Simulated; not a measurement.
System: the flerovium ion Fl³⁺, configuration [Xe] 4f14 5d10 5f14 6s2 6p5 6d10 7s2 (high spin). The calculation used the in-house radial solver at this level: scalar-relativistic Kohn-Sham, r2SCAN, spin-polarised, spherical densities, finite nucleus.

```
Z 114
configuration [Hg] 5f14 6p5 6d10 7s2
relativity scalar-relativistic
functional r2scan,r2scan
spin polarised
nucleus finite rms 6.1036 fm
c 137.035999084
```

Wanted: the radial spin density.

The curve integrates to 1 unpaired electron, held by 6p (+1). Its largest value, 1.47 electrons/bohr, lies near r = 1.0 bohr. Regions of the opposite sign hold 0.021 electrons in all, from the polarisation of filled shells.

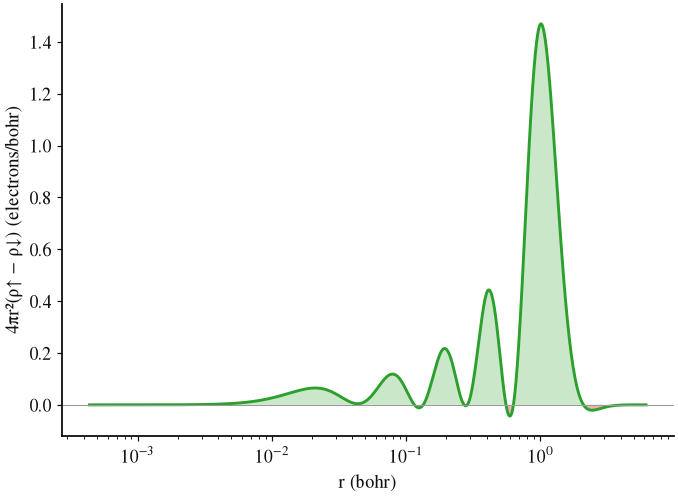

Cost: the run behind this took 0.45 s (wall time) on one thread (processor not recorded).
